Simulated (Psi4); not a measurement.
Run report: CH$_{5}$OSi, energy and gradient calculation

The run: energy and gradient calculation of CH$_{5}$OSi, multiplicity 2. Method and program: r2SCAN/def2-SVP, UKS (Psi4 1.11).

The geometry comes from this level: PBE0-D4/def2-TZVP.

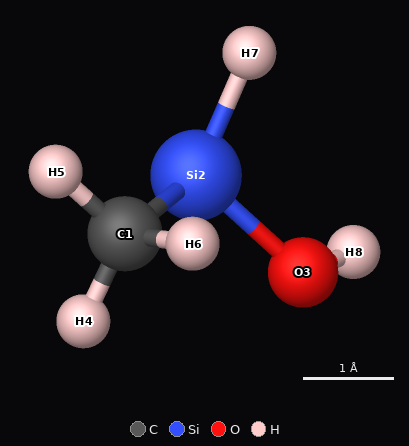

Fig. 1: The structure (ball-and-stick view, seen at a tilt; atoms are numbered from 1 in the order of the input).

The input (job.py):
```python
import psi4

psi4.set_memory(1600000000)
psi4.set_num_threads(1)
psi4.set_output_file('psi4.out', False)

m = psi4.geometry("""
0 2
C     -0.688200     0.901800    -0.099400
Si     0.670300    -0.323400    -0.458400
O      0.201200    -1.753600     0.234600
H     -1.628600     0.589000    -0.557100
H     -0.424700     1.887000    -0.490900
H     -0.841600     0.986400     0.980700
H      1.974600     0.132900     0.129400
H      0.828900    -2.477200     0.205400
units angstrom
symmetry c1
""")

psi4.set_options(dict(basis='def2-SVP', reference='uks', scf_type='df', guess='sadno'))

energy_value, wavefunction = psi4.gradient('r2scan', return_wfn=True)
print('gradient / Eh bohr^-1')
print(energy_value.np.round(6))
print(f'energy = {wavefunction.energy():.10f} Eh')
```

Command:
```bash
python job.py
```

Log:
```
Psi4 1.11 release

gradient() will perform analytic gradient computation.

   => Loading Basis Set <=

    Name: DEF2-SVP
    Role: ORBITAL
    Keyword: BASIS

         ---------------------------------------------------------
                                   SCF
                              UKS Reference
                        1 Threads,   1525 MiB Core
         ---------------------------------------------------------

  ==> Geometry <==

    Molecular point group: c1
    Full point group: C1

    Geometry (in Angstrom), charge = 0, multiplicity = 2:

       Center              X                  Y                   Z               Mass
    ------------   -----------------  -----------------  -----------------  -----------------
         C           -0.911448315709     1.313987720805     0.064429940112    12.000000000000
         SI           0.447051684291     0.088787720805    -0.294570059888    27.976926534650
         O           -0.022048315709    -1.341412279195     0.398429940112    15.994914619570
         H           -1.851848315709     1.001187720805    -0.393270059888     1.007825032230
         H           -0.647948315709     2.299187720805    -0.327070059888     1.007825032230
         H           -1.064848315709     1.398587720805     1.144529940112     1.007825032230
         H            1.751351684291     0.545087720805     0.293229940112     1.007825032230
         H            0.605651684291    -2.065012279195     0.369229940112     1.007825032230

  Running in c1 symmetry.

  Rotational constants: A =      0.72761  B =      0.23025  C =      0.18602 [cm^-1]
  Rotational constants: A =  21813.31033  B =   6902.66360  C =   5576.85831 [MHz]
  Nuclear repulsion =  108.449811621938380

  Charge       = 0
  Multiplicity = 2
  Electrons    = 33
  Nalpha       = 17
  Nbeta        = 16

  ==> Algorithm <==

  SCF Algorithm Type is DF.
  DIIS enabled.
  MOM disabled.
  Fractional occupation disabled.
  Guess Type is SADNO.
  Energy threshold   = 1.00e-08
  Density threshold  = 1.00e-08
  Integral threshold = 1.00e-12

  ==> Primary Basis <==

  Basis Set: DEF2-SVP
    Blend: DEF2-SVP
    Number of shells: 35
    Number of basis functions: 71
    Number of Cartesian functions: 74
    Spherical Harmonics?: true
    Max angular momentum: 2

  ==> DFT Potential <==

   => LibXC <=

    Version 7.1.2

   => Composite Functional: R2SCAN <=

    r2SCAN Meta-GGA XC Functional  (0.1021/acs.jpclett.0c02405)

    Deriv               =              1
    GGA                 =           TRUE
    Meta                =           TRUE

    Exchange Hybrid     =          FALSE
    MP2 Hybrid          =          FALSE

   => Exchange Functionals <=

    1.0000   XC_MGGA_X_R2SCAN

   => Correlation Functionals <=

    1.0000   XC_MGGA_C_R2SCAN

   => LibXC Density Thresholds  <==

    XC_MGGA_C_R2SCAN:  1.00E-15
    XC_MGGA_X_R2SCAN:  1.00E-11

   => Molecular Quadrature <=

    Radial Scheme          =       TREUTLER
    Pruning Scheme         =           NONE
    Nuclear Scheme         =       TREUTLER

    Blocking Scheme        =         OCTREE
    BS radius alpha        =              1
    Pruning alpha          =              1
    Radial Points          =             75
    Spherical Points       =            302
    Total Points           =         173374
    Total Blocks           =           1337
    Max Points             =            255
    Max Functions          =             71
    Weights Tolerance      =       1.00E-15

   => Loading Basis Set <=

    Name: (DEF2-SVP AUX)
    Role: JKFIT
    Keyword: DF_BASIS_SCF

  ==> Integral Setup <==

  DFHelper Memory: AOs need 0.016 GiB; user supplied 0.393 GiB.
  SCF_SUBTYPE=INCORE selected. In-core MEM_DF algorithm will be used.
  Using in-core AOs.

  ==> MemDFJK: Density-Fitted J/K Matrices <==

    J tasked:                   Yes
    K tasked:                    No
    wK tasked:                   No
    Memory [MiB]:               402
    Algorithm:                 Core
    Schwarz Cutoff:           1E-12
    Mask sparsity (%):       0.5158
    Fitting Condition:        1E-10

   => Auxiliary Basis Set <=

  Basis Set: (DEF2-SVP AUX)
    Blend: DEF2-UNIVERSAL-JKFIT
    Number of shells: 118
    Number of basis functions: 370
    Number of Cartesian functions: 437
    Spherical Harmonics?: true
    Max angular momentum: 4

  Cached 100.0% of DFT collocation blocks in 0.724 [GiB].

  Minimum eigenvalue in the overlap matrix is 1.2089262794E-02.
  Reciprocal condition number of the overlap matrix is 2.3160975212E-03.
    Using symmetric orthogonalization.

  ==> Pre-Iterations <==

   -------------------------------------------------------
    Irrep   Nso     Nmo     Nalpha   Nbeta   Ndocc  Nsocc
   -------------------------------------------------------
     A         71      71      17      16      16       1
   -------------------------------------------------------
    Total      71      71      17      16      16       1
   -------------------------------------------------------

  ==> Iterations <==

                           Total Energy        Delta E     RMS |[F,P]|

   @DF-UKS iter   1:  -404.56383190904535   -4.04564e+02   2.07140e-02 DIIS/ADIIS
   @DF-UKS iter   2:  -405.17086308953918   -6.07031e-01   1.19761e-02 DIIS/ADIIS
   @DF-UKS iter   3:  -405.34985827206788   -1.78995e-01   8.60075e-03 DIIS/ADIIS
   @DF-UKS iter   4:  -405.54448134543355   -1.94623e-01   2.15861e-03 DIIS/ADIIS
   @DF-UKS iter   5:  -405.55165860111543   -7.17726e-03   9.96021e-04 DIIS/ADIIS
   @DF-UKS iter   6:  -405.55375060821143   -2.09201e-03   1.27659e-04 DIIS/ADIIS
   @DF-UKS iter   7:  -405.55379806510007   -4.74569e-05   2.12018e-05 DIIS
   @DF-UKS iter   8:  -405.55379955366624   -1.48857e-06   6.56963e-06 DIIS
   @DF-UKS iter   9:  -405.55379972032381   -1.66658e-07   1.70342e-06 DIIS
   @DF-UKS iter  10:  -405.55379973573037   -1.54066e-08   6.26657e-07 DIIS
   @DF-UKS iter  11:  -405.55379973762052   -1.89016e-09   1.88352e-07 DIIS
   @DF-UKS iter  12:  -405.55379973779822   -1.77693e-10   3.87315e-08 DIIS
   @DF-UKS iter  13:  -405.55379973780822   -1.00044e-11   8.41470e-09 DIIS
  Energy and wave function converged.

  ==> Post-Iterations <==

   Electrons on quadrature grid:
      Nalpha   =   17.0000152641 ; deviation = 1.526e-05
      Nbeta    =   16.0000127125 ; deviation = 1.271e-05
      Ntotal   =   33.0000279766 ; deviation = 2.798e-05

   @Spin Contamination Metric:   2.167670108E-03
   @S^2 Expected:                7.500000000E-01
   @S^2 Observed:                7.521676701E-01
   @S   Expected:                5.000000000E-01
   @S   Observed:                5.000000000E-01

    Orbital Energies [Eh]
    ---------------------

    Alpha Occupied:

       1A    -65.828895     2A    -18.962735     3A    -10.034070
       4A     -5.216684     5A     -3.564172     6A     -3.562037
       7A     -3.559644     8A     -0.953191     9A     -0.661719
      10A     -0.510571    11A     -0.420680    12A     -0.379842
      13A     -0.367567    14A     -0.334571    15A     -0.317815
      16A     -0.282979    17A     -0.167417

    Alpha Virtual:

      18A      0.019041    19A      0.056431    20A      0.090004
      21A      0.116817    22A      0.128668    23A      0.137996
      24A      0.146254    25A      0.222403    26A      0.341966
      27A      0.366261    28A      0.400029    29A      0.413051
      30A      0.467797    31A      0.511039    32A      0.533723
      33A      0.586571    34A      0.593077    35A      0.599437
      36A      0.674553    37A      0.693257    38A      0.694676
      39A      0.704425    40A      0.822537    41A      0.858055
      42A      0.904486    43A      0.998019    44A      1.036997
      45A      1.164683    46A      1.219225    47A      1.249744
      48A      1.270235    49A      1.472222    50A      1.535625
      51A      1.590812    52A      1.627685    53A      1.698967
      54A      1.774307    55A      1.790861    56A      1.886574
      57A      1.981048    58A      1.985087    59A      2.115940
      60A      2.257539    61A      2.292429    62A      2.470003
      63A      2.477409    64A      2.701865    65A      2.747799
      66A      2.893816    67A      2.968255    68A      2.974963
      69A      2.977031    70A      3.160894    71A      3.757003

    Beta Occupied:

       1A    -65.825904     2A    -18.959093     3A    -10.033172
       4A     -5.214089     5A     -3.559864     6A     -3.557249
       7A     -3.556404     8A     -0.947047     9A     -0.658680
      10A     -0.504574    11A     -0.407222    12A     -0.374340
      13A     -0.365018    14A     -0.326866    15A     -0.304756
      16A     -0.274894

    Beta Virtual:

      17A     -0.075234    18A      0.038344    19A      0.072957
      20A      0.110148    21A      0.128536    22A      0.138608
      23A      0.151100    24A      0.156992    25A      0.244932
      26A      0.360549    27A      0.381492    28A      0.422168
      29A      0.444147    30A      0.483355    31A      0.528112
      32A      0.561499    33A      0.604308    34A      0.612795
      35A      0.630098    36A      0.682263    37A      0.698313
      38A      0.702716    39A      0.718486    40A      0.833256
      41A      0.870555    42A      0.914240    43A      1.012958
      44A      1.045641    45A      1.167531    46A      1.227155
      47A      1.258684    48A      1.276482    49A      1.477207
      50A      1.538233    51A      1.601129    52A      1.638003
      53A      1.703604    54A      1.779583    55A      1.794442
      56A      1.892217    57A      1.986928    58A      1.989409
      59A      2.127018    60A      2.261640    61A      2.297381
      62A      2.473162    63A      2.481896    64A      2.716268
      65A      2.750852    66A      2.905157    67A      2.973536
      68A      2.978695    69A      2.985098    70A      3.169728
      71A      3.762303

    Final Occupation by Irrep:
              A
    DOCC [    16 ]
    SOCC [     1 ]
    NA   [    17 ]
    NB   [    16 ]

  @DF-UKS Final Energy:  -405.55379973780822

   => Energetics <=

    Nuclear Repulsion Energy =            108.4498116219383803
    One-Electron Energy =                -774.4094815450395117
    Two-Electron Energy =                 297.1388230141535587
    DFT Exchange-Correlation Energy =     -36.7329528288606042
    Empirical Dispersion Energy =           0.0000000000000000
    VV10 Nonlocal Energy =                  0.0000000000000000
    Total Energy =                       -405.5537997378082196

  UHF NO Occupations:
  HONO-2 :   15  A 1.9998360
  HONO-1 :   16  A 1.9992262
  HONO-0 :   17  A 1.0000000
  LUNO+0 :   18  A 0.0007738
  LUNO+1 :   19  A 0.0001640
  LUNO+2 :   20  A 0.0000737
  LUNO+3 :   21  A 0.0000324

Computation Completed

Properties will be evaluated at   0.000000,   0.000000,   0.000000 [a0]

Properties computed using the SCF density matrix

 Multipole Moments:

 ------------------------------------------------------------------------------------
     Multipole            Electronic (a.u.)      Nuclear  (a.u.)        Total (a.u.)
 ------------------------------------------------------------------------------------

 L = 1.  Multiply by 2.5417464519 to convert [e a0] to [Debye]
 Dipole X            :          1.3012978           -1.1224868            0.1788111
 Dipole Y            :         -3.0927555            2.9757419           -0.1170136
 Dipole Z            :         -1.0375963            1.0141934           -0.0234030
 Magnitude           :                                                    0.2149728

 ------------------------------------------------------------------------------------

	total time  =         13 seconds =       0.22 minutes

         ------------------------------------------------------------
                                   SCF GRAD
         ------------------------------------------------------------

  ==> Geometry <==

    Molecular point group: c1
    Full point group: C1

    Geometry (in Angstrom), charge = 0, multiplicity = 2:

       Center              X                  Y                   Z               Mass
    ------------   -----------------  -----------------  -----------------  -----------------
         C           -0.911448315709     1.313987720805     0.064429940112    12.000000000000
         SI           0.447051684291     0.088787720805    -0.294570059888    27.976926534650
         O           -0.022048315709    -1.341412279195     0.398429940112    15.994914619570
         H           -1.851848315709     1.001187720805    -0.393270059888     1.007825032230
         H           -0.647948315709     2.299187720805    -0.327070059888     1.007825032230
         H           -1.064848315709     1.398587720805     1.144529940112     1.007825032230
         H            1.751351684291     0.545087720805     0.293229940112     1.007825032230
         H            0.605651684291    -2.065012279195     0.369229940112     1.007825032230

  Nuclear repulsion =  108.449811621938380

  ==> Basis Set <==

  Basis Set: DEF2-SVP
    Blend: DEF2-SVP
    Number of shells: 35
    Number of basis functions: 71
    Number of Cartesian functions: 74
    Spherical Harmonics?: true
    Max angular momentum: 2

  ==> DFJKGrad: Density-Fitted SCF Gradients <==

    Gradient:                    1
    J tasked:                  Yes
    K tasked:                   No
    wK tasked:                  No
    Integrals threads:           1
    Memory [MiB]:             1144
    Schwarz Cutoff:          1E-12
    Fitting Condition:       1E-10

   => Auxiliary Basis Set <=

  Basis Set: (DEF2-SVP AUX)
    Blend: DEF2-UNIVERSAL-JKFIT
    Number of shells: 118
    Number of basis functions: 370
    Number of Cartesian functions: 437
    Spherical Harmonics?: true
    Max angular momentum: 4

  ==> DFT Potential <==

   => LibXC <=

    Version 7.1.2

   => Composite Functional: R2SCAN <=

    r2SCAN Meta-GGA XC Functional  (0.1021/acs.jpclett.0c02405)

    Deriv               =              1
    GGA                 =           TRUE
    Meta                =           TRUE

    Exchange Hybrid     =          FALSE
    MP2 Hybrid          =          FALSE

   => Exchange Functionals <=

    1.0000   XC_MGGA_X_R2SCAN

   => Correlation Functionals <=

    1.0000   XC_MGGA_C_R2SCAN

   => LibXC Density Thresholds  <==

    XC_MGGA_C_R2SCAN:  1.00E-15
    XC_MGGA_X_R2SCAN:  1.00E-11

   => Molecular Quadrature <=

    Radial Scheme          =       TREUTLER
    Pruning Scheme         =           NONE
    Nuclear Scheme         =       TREUTLER

    Blocking Scheme        =         OCTREE
    BS radius alpha        =              1
    Pruning alpha          =              1
    Radial Points          =             75
    Spherical Points       =            302
    Total Points           =         173374
    Total Blocks           =           1337
    Max Points             =            255
    Max Functions          =             71
    Weights Tolerance      =       1.00E-15

  -Total Gradient:
     Atom            X                  Y                   Z
    ------   -----------------  -----------------  -----------------
       1       -0.003844565681     0.001908347305     0.001342223889
       2       -0.003461379630    -0.006523660087     0.005892535477
       3        0.006967767159     0.006245733305    -0.005069003948
       4        0.005468625069     0.001595374846     0.002306414491
       5       -0.000873515455    -0.005587539798     0.001868203725
       6        0.001115753014    -0.000533116963    -0.005987120839
       7       -0.002293532812    -0.001873776863    -0.000927669527
       8       -0.003620159967     0.004621096956     0.000347702511

	total time  =          2 seconds =       0.03 minutes
```

Standard output:
```
gradient / Eh bohr^-1
[[-0.003845  0.001908  0.001342]
 [-0.003461 -0.006524  0.005893]
 [ 0.006968  0.006246 -0.005069]
 [ 0.005469  0.001595  0.002306]
 [-0.000874 -0.005588  0.001868]
 [ 0.001116 -0.000533 -0.005987]
 [-0.002294 -0.001874 -0.000928]
 [-0.00362   0.004621  0.000348]]
energy = -405.5537997378 Eh
```

Summary:

```csv
quantity,value
outcome,converged
total energy,−405.553800 hartree
basis functions,71
largest force,0.547 eV/Å
⟨S²⟩,0.752
dipole moment,0.55 D
hardware,"1 thread of Intel Xeon (Sapphire Rapids), 16 GiB of memory available, shared host"
wall time,17 s
peak memory,0.97 GiB
```
